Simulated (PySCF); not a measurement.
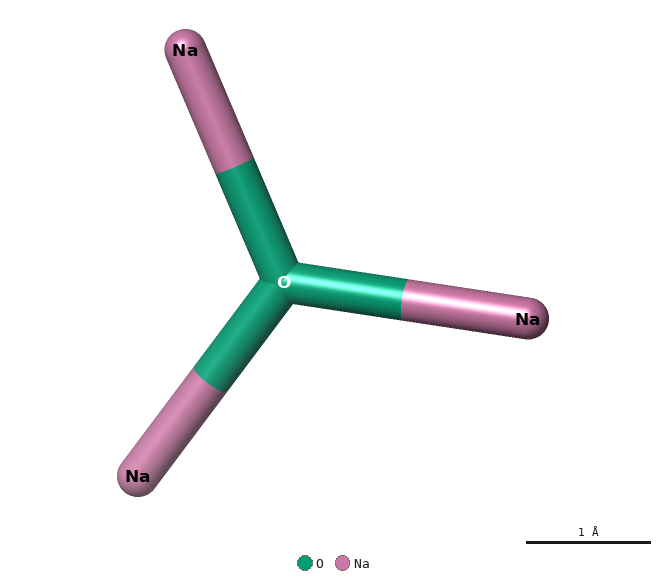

Rendered structure (stick style). Every bond is drawn as one stick, whatever its order.

State: charge +1, singlet. The computed structure is the end point of a PBE0/def2-TZVP optimisation.

What is the molecular formula?

Answer. Na3O(+), 4 atoms: 3 sodium and 1 oxygen.

What is the point group of this geometry?

Answer. D3h.

How many sets of symmetry-equivalent atoms are there?

Answer. 2: 1 O, 3 Na.

How many bonds of each kind are drawn?

Answer. 3 Na–O. Sticks follow a distance rule.

Run time: the run behind this (4 atoms in its input) took 10 s on 4 threads (processor not recorded).
